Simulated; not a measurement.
# EuAl4: magnetic states

Aim: for EuAl4, compare magnetic states; the runs are relaxing the atoms and single point.

Method: DFT PBEsol+U, scalar-relativistic, plane waves, PAW.

### Step 1. The starting structure

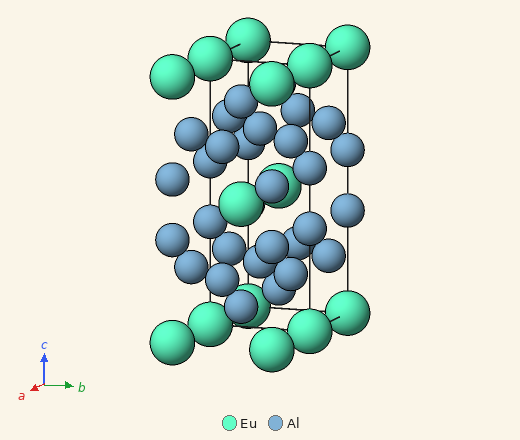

The starting structure, seen slightly off an axis (europium green, aluminium light blue). 2×1×1 cells are drawn. Atoms on the faces are drawn again on the opposite ones.

As a file:

```
CELL_PARAMETERS angstrom
4.41130 0.00000 0.00000
0.00000 4.41130 0.00000
0.00000 0.00000 11.20400
ATOMIC_POSITIONS crystal
Eu 0.00000 0.00000 0.00000
Eu 0.50000 0.50000 0.50000
Al 0.00000 0.50000 0.25000
Al 0.50000 0.00000 0.25000
Al 0.50000 0.00000 0.75000
Al 0.00000 0.50000 0.75000
Al 0.00000 0.00000 0.38600
Al 0.00000 0.00000 0.61400
Al 0.50000 0.50000 0.88600
Al 0.50000 0.50000 0.11400
```

### Step 2. Relaxing the atoms: EuAl4, moments ++

input.yaml reads:

```yaml
crystal:
  lattice:
    - [4.4113, 0.0, 0.0]
    - [0.0, 4.4113, 0.0]
    - [0.0, 0.0, 11.204]
  atoms:
    - { symbol: Eu, position: [0.0, 0.0, 0.0], spin: 7.0 }
    - { symbol: Eu, position: [0.5, 0.5, 0.5], spin: 7.0 }
    - { symbol: Al, position: [0.0, 0.5, 0.25] }
    - { symbol: Al, position: [0.5, 0.0, 0.25] }
    - { symbol: Al, position: [0.5, 0.0, 0.75] }
    - { symbol: Al, position: [0.0, 0.5, 0.75] }
    - { symbol: Al, position: [0.0, 0.0, 0.386] }
    - { symbol: Al, position: [0.0, 0.0, 0.614] }
    - { symbol: Al, position: [0.5, 0.5, 0.886] }
    - { symbol: Al, position: [0.5, 0.5, 0.114] }
magnetization:
  spin_polarized: true
scf:
  occupations: { method: gaussian, width: 0.05 }
output:
  forces: true
  stress: true
  eigenvalues: true
  populations: true
  write_density: true
  write_potential: true
  elf: true
  volumetric_format: npy
hamiltonian:
  xc: pbesol
  hubbard: [{ species: Eu, l: f, u_eff: 4 }]
relax:
  f_tol: 0.005
  max_steps: 60
kpoints:
  mp_grid: { grid: [16, 16, 6] }
```

The run is started by

```sh
$ dft run input.yaml --threads 8 --pin off --max-ram 32768MiB --backend cpu --events-out ev --progress --plain --runs-dir out
```

Output (excerpt; [...] marks lines left out):

```text
Warning: output.stress: scf.convergence.dr2_threshold = 2.5e-8 eV (the default of a walk held to its f_tol) is looser than the 1e-9 eV advised for a printed stress (1e-10 eV for each atom of the cell: 10). What an SCF threshold leaves in a stress goes as its square root, and in the free [...]
Warning: RAYON_NUM_THREADS=8 ignored (pool sized by the plan → 8); use --threads N
Eu: projections on atomic orbitals take those of the free atom [Kr 4d10] 4f7 5s2 5p6 5d0 6s2, of charge +0.00 (hamiltonian.pseudopotentials.projection_atoms); the dataset's partial waves leave at most 1.0e-3 of an orbital's norm unspanned inside its sphere
Al: projections on atomic orbitals take those of the free atom [Ne] 3s2 3p1, of charge +0.00 (hamiltonian.pseudopotentials.projection_atoms); the dataset's partial waves leave at most 3.3e-8 of an orbital's norm unspanned inside its sphere
[...]
Pseudopotentials: kind: paw
Pseudopotential: Eu, paw, valence charge 17, recommended cutoff 420 eV (normal), Eu.paw
Pseudopotential: Al, paw, valence charge 3, recommended cutoff 420 eV (normal), Al.paw
Functional definition: PBEsol
[...]
Crystal: 10 atoms, lattice volume = 218.025 Å³
Basis set: ecut = 420 eV, 4269 PW (Γ), exchange–correlation on 60×60×150 points (8 copies of the dense FFT grid, shifted against one another)
Bands: 46, of which v1, the nominal top of the filled ones, is band 29 counted from 1 (28 counted from 0)
Symmetry: 32 space group operations
Space group: I4/mmm (ITA 139), of the structure as read, at distance tolerance 6.0e-5 Å
Magnetic group: BNS 139.531 (UNI 1191), of the structure as read, at distance tolerance 6.0e-5 Å
k-points: 180 of 1536
[...]
Starting moments: Σ|m| = 14 μB on 2 of 10 sites
[...]
WARN: a single-point calculation of the run's input, under the relaxation's own `scf.mixing.negative_modes` where the relaxation goes by `scf.lower_state_search: light` itself or types `scf.max_iter`, was made at the relaxed geometry, from the atoms, in 16 SCF iterations in all. It [...]
Spin contamination: 0.0692 ħ² per cell (⟨S²⟩ above its minimum at these occupations)
[...]
Free energy (F): -21527.365066 eV
[...]
E sigma→0 (E₀):  -21527.363199 eV
Entropy (-TS):   -0.003735 eV (-0.373 meV/atom)
Fermi energy:    8.024793 eV
[...]
--- Forces (eV/Å), atoms counted from 1 ---
[...]
--- Stress (GPa, compression-positive) ---
       -2.490487       0.000000       0.000000
        0.000000      -2.490487       0.000000
        0.000000       0.000000      -1.983648
  P = ⅓ Tr σ = -2.3215 GPa (-23.215 kbar)
--- Band table (eV; the first three rows and the last of 360) ---
[...]
--- Relaxed structure (4 steps of the walk, 4 accepted, 0 SCFs on fresh bases) ---
  F+E_penalty+E_count = -21527.36506609 eV   max|allowed force component| = 6.777e-5 eV/Å
  atoms:
    - { symbol: Eu, position: [1.219382528815267e-35, -2.302330648812043e-37, -1.4515380745521746e-20] }
    - { symbol: Eu, position: [0.5, 0.5, 0.49999999999999994] }
    - { symbol: Al, position: [-1.0232580661386857e-36, 0.5, 0.24999999999999997] }
    - { symbol: Al, position: [0.5, -9.5504086172944e-37, 0.24999999999999997] }
    - { symbol: Al, position: [0.5, -5.713190869274329e-37, 0.7499999999999999] }
    - { symbol: Al, position: [-3.7519462425085143e-36, 0.5, 0.7499999999999999] }
    - { symbol: Al, position: [-4.0930322645547426e-36, 8.3566075401326e-37, 0.38521326481428186] }
    - { symbol: Al, position: [-4.6046612976240854e-36, 1.1085295716502428e-37, 0.614786735185718] }
    - { symbol: Al, position: [0.5, 0.5, 0.8852132648142818] }
    - { symbol: Al, position: [0.5, 0.5, 0.1147867351857181] }
--- Löwdin populations: 10 sites ---
  site symbol       q [e]    m [muB]
     0     Eu     16.8784     7.1219
     1     Eu     16.8784     7.1219
     2     Al      2.9278    -0.0256
     3     Al      2.9278    -0.0256
     4     Al      2.9278    -0.0256
     5     Al      2.9278    -0.0256
     6     Al      3.0822    -0.0206
     7     Al      3.0822    -0.0206
     8     Al      3.0822    -0.0206
     9     Al      3.0822    -0.0206
  spilling = 0.003506 (of n_electrons = 58.000000)
```

Run time: 2.1 min. Hardware: 8 threads of Intel Xeon 6975P-C (Granite Rapids), shared host; peak memory 3.8 GiB.

The steps of the relaxation:

```
step  energy from step 1 (eV/cell)  largest force component (eV/Å)
   1                        0.0000                          0.1254
   2                       -0.0022                          0.0061
   3                       -0.0022                          0.0064
   4                       -0.0022                          0.0001
   4                       -0.0022                          0.0001
```

Step 1 is the start.

Site by site:

| atom | moment in the atom's sphere (μB) | Löwdin electrons |
| --- | --- | --- |
| Eu1 | 6.91 | 16.88 |
| Eu2 | 6.91 | 16.88 |
| Al3 | -0.02 | 2.93 |
| Al4 | -0.02 | 2.93 |
| Al5 | -0.02 | 2.93 |
| Al6 | -0.02 | 2.93 |
| Al7 | -0.01 | 3.08 |
| Al8 | -0.01 | 3.08 |
| Al9 | -0.01 | 3.08 |
| Al10 | -0.01 | 3.08 |

The Löwdin counts miss 0.20 of the 58 electrons, which the atomic orbitals do not span, so they are no charges.

### Step 3. Single point

It takes the final geometry of step 2: starting moments are set anew.

input.yaml reads:

```yaml
crystal:
  lattice:
    - [4.4113, 0.0, 0.0]
    - [0.0, 4.4113, 0.0]
    - [0.0, 0.0, 11.204]
  atoms:
    - { symbol: Eu, position: [0.0, 0.0, 0.0], spin: 7.0 }
    - { symbol: Eu, position: [0.5, 0.5, 0.5], spin: 7.0 }
    - { symbol: Al, position: [0.0, 0.5, 0.25] }
    - { symbol: Al, position: [0.5, 0.0, 0.25] }
    - { symbol: Al, position: [0.5, 0.0, 0.75] }
    - { symbol: Al, position: [0.0, 0.5, 0.75] }
    - { symbol: Al, position: [0.0, 0.0, 0.3852132648] }
    - { symbol: Al, position: [0.0, 0.0, 0.6147867352] }
    - { symbol: Al, position: [0.5, 0.5, 0.8852132648] }
    - { symbol: Al, position: [0.5, 0.5, 0.1147867352] }
magnetization:
  spin_polarized: true
scf:
  occupations: { method: gaussian, width: 0.05 }
  convergence: { dr2_threshold: 1.0e-09 }
output:
  eigenvalues: true
  populations: true
hamiltonian:
  xc: pbesol
  hubbard: [{ species: Eu, l: f, u_eff: 4 }]
kpoints:
  mp_grid: { grid: [16, 16, 6] }
```

The run is started by

```sh
$ dft run input.yaml --threads 8 --pin off --max-ram 32768MiB --backend cpu --events-out ev --progress --plain --runs-dir out
```

Output (excerpt; [...] marks lines left out):

```text
Warning: RAYON_NUM_THREADS=8 ignored (pool sized by the plan → 8); use --threads N
Eu: projections on atomic orbitals take those of the free atom [Kr 4d10] 4f7 5s2 5p6 5d0 6s2, of charge +0.00 (hamiltonian.pseudopotentials.projection_atoms); the dataset's partial waves leave at most 1.0e-3 of an orbital's norm unspanned inside its sphere
Al: projections on atomic orbitals take those of the free atom [Ne] 3s2 3p1, of charge +0.00 (hamiltonian.pseudopotentials.projection_atoms); the dataset's partial waves leave at most 3.3e-8 of an orbital's norm unspanned inside its sphere
[...]
[... 4 set-up lines as earlier in the session ...]
[...]
Crystal: 10 atoms, lattice volume = 218.025 Å³
Basis set: ecut = 420 eV, 4269 PW (Γ)
[...]
SCF converged after 19 iterations (11 of them in the search for the orbital order of the open f shells)
Magnetization: 14.0634 μB (36.0317 up, 21.9683 down)
Absolute magnetization: 14.4517 μB (∫|ρ↑−ρ↓|, with the PAW one-centre terms)
Spin contamination: 0.0692 ħ² per cell (⟨S²⟩ above its minimum at these occupations)
[...]
Free energy (F): -21527.365205 eV
[...]
E sigma→0 (E₀):  -21527.363338 eV
Entropy (-TS):   -0.003735 eV (-0.373 meV/atom)
Fermi energy:    8.024758 eV
[...]
--- Band table (eV; the first three rows and the last of 360) ---
[...]
Occupation matrices written to <dir>
--- Löwdin populations: 10 sites ---
  site symbol       q [e]    m [muB]
     0     Eu     16.8784     7.1219
     1     Eu     16.8784     7.1219
     2     Al      2.9278    -0.0256
     3     Al      2.9278    -0.0256
     4     Al      2.9278    -0.0256
     5     Al      2.9278    -0.0256
     6     Al      3.0822    -0.0206
     7     Al      3.0822    -0.0206
     8     Al      3.0822    -0.0206
     9     Al      3.0822    -0.0206
  spilling = 0.003506 (of n_electrons = 58.000000)
```

Run time: 65 s. Hardware: 8 threads of Intel Xeon 6975P-C (Granite Rapids), shared host; peak memory 3.5 GiB.

By site:

| atom | moment in the atom's sphere (μB) | Löwdin electrons |
| --- | --- | --- |
| Eu1 | 6.91 | 16.88 |
| Eu2 | 6.91 | 16.88 |
| Al3 | -0.02 | 2.93 |
| Al4 | -0.02 | 2.93 |
| Al5 | -0.02 | 2.93 |
| Al6 | -0.02 | 2.93 |
| Al7 | -0.01 | 3.08 |
| Al8 | -0.01 | 3.08 |
| Al9 | -0.01 | 3.08 |
| Al10 | -0.01 | 3.08 |

The Löwdin counts miss 0.20 of the 58 electrons, which the atomic orbitals do not span, so they are no charges.

### Step 4. Single point: moments +−

It takes the final geometry of step 2: starting moments are set anew.

input.yaml, as its differences from that of step 3:

```diff
@@ -7,3 +7,3 @@
     - { symbol: Eu, position: [0.0, 0.0, 0.0], spin: 7.0 }
-    - { symbol: Eu, position: [0.5, 0.5, 0.5], spin: 7.0 }
+    - { symbol: Eu, position: [0.5, 0.5, 0.5], spin: -7.0 }
     - { symbol: Al, position: [0.0, 0.5, 0.25] }
```

The run is started by

```sh
$ dft run input.yaml --threads 8 --pin off --max-ram 32768MiB --backend cpu --events-out ev --progress --plain --runs-dir out
```

Output (excerpt; [...] marks lines left out):

```text
Warning: RAYON_NUM_THREADS=8 ignored (pool sized by the plan → 8); use --threads N
Eu: projections on atomic orbitals take those of the free atom [Kr 4d10] 4f7 5s2 5p6 5d0 6s2, of charge +0.00 (hamiltonian.pseudopotentials.projection_atoms); the dataset's partial waves leave at most 1.0e-3 of an orbital's norm unspanned inside its sphere
Al: projections on atomic orbitals take those of the free atom [Ne] 3s2 3p1, of charge +0.00 (hamiltonian.pseudopotentials.projection_atoms); the dataset's partial waves leave at most 3.3e-8 of an orbital's norm unspanned inside its sphere
[...]
[... 4 set-up lines as earlier in the session ...]
[...]
Crystal: 10 atoms, lattice volume = 218.025 Å³
Basis set: ecut = 420 eV, 4269 PW (Γ)
[...]
Magnetization: -0.0000 μB (29.0000 up, 29.0000 down)
Absolute magnetization: 14.4160 μB (∫|ρ↑−ρ↓|, with the PAW one-centre terms)
Spin contamination: 7.0727 ħ² per cell (⟨S²⟩ above its minimum at these occupations)
[...]
Free energy (F): -21527.366563 eV
[...]
E sigma→0 (E₀):  -21527.365024 eV
Entropy (-TS):   -0.003079 eV (-0.308 meV/atom)
Fermi energy:    8.020017 eV
[...]
--- Band table (eV; the first three rows and the last of 360) ---
[...]
Occupation matrices written to <dir>
--- Löwdin populations: 10 sites ---
  site symbol       q [e]    m [muB]
     0     Eu     16.8784     7.1215
     1     Eu     16.8784    -7.1215
     2     Al      2.9281    -0.0000
     3     Al      2.9281    -0.0000
     4     Al      2.9281    -0.0000
     5     Al      2.9281    -0.0000
     6     Al      3.0818    -0.0045
     7     Al      3.0818    -0.0045
     8     Al      3.0818     0.0045
     9     Al      3.0818     0.0045
  spilling = 0.003509 (of n_electrons = 58.000000)
```

Run time: 72 s. Hardware: 8 threads of Intel Xeon 6975P-C (Granite Rapids), shared host; peak memory 3.5 GiB.

Site by site:

| atom | moment in the atom's sphere (μB) | Löwdin electrons |
| --- | --- | --- |
| Eu1 | 6.91 | 16.88 |
| Eu2 | -6.91 | 16.88 |
| Al3 | 0.00 | 2.93 |
| Al4 | 0.00 | 2.93 |
| Al5 | 0.00 | 2.93 |
| Al6 | 0.00 | 2.93 |
| Al7 | 0.00 | 3.08 |
| Al8 | 0.00 | 3.08 |
| Al9 | 0.00 | 3.08 |
| Al10 | 0.00 | 3.08 |

The Löwdin counts miss 0.20 of the 58 electrons, which the atomic orbitals do not span, so they are no charges.

[end of part 1 of 2]
